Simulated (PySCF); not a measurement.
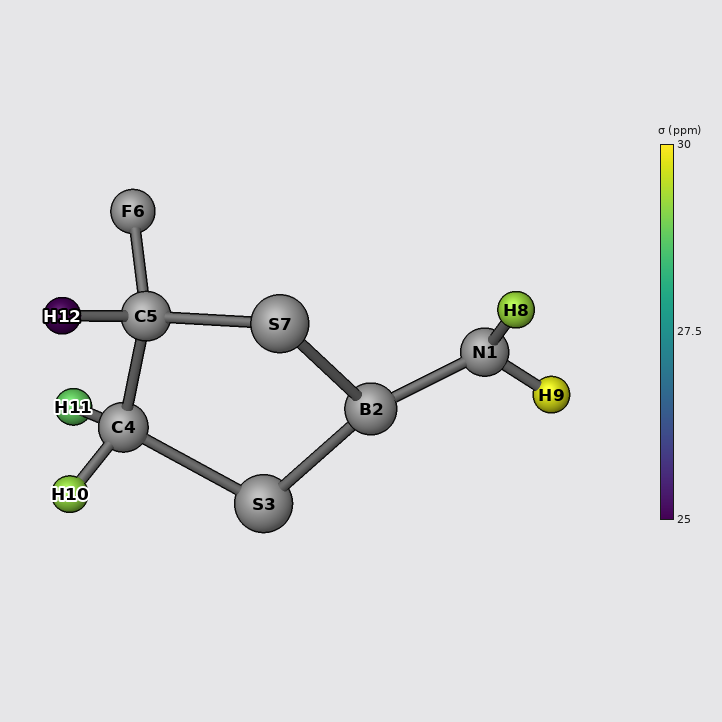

Atoms are coloured by their isotropic NMR shieldings (H only, the others grey). Geometry: a frame of a GFN2-xTB molecular-dynamics simulation, not a minimum. Level of theory: GIAO PBE0/pcSseg-1 NMR shielding, non-relativistic, gas phase (PySCF 2.14.0).

> Which H atom is the most shielded (lowest chemical shift)?

H9 (29.73 ppm).

> Which H atom is the least shielded (highest chemical shift)?

H12 (25.03 ppm).

> How wide is the range of H shifts?

4.70 ppm.

List the isotropic NMR shieldings of the H atoms.

| atom | σ (ppm) |
| --- | --- |
| H8 | 29.24 |
| H9 | 29.73 |
| H10 | 29.19 |
| H11 | 28.80 |
| H12 | 25.03 |

Timing: the PBE0/pcSseg-1 NMR shielding run behind this (12 atoms in its input) took 52 s (wall time) on one thread (processor not recorded).
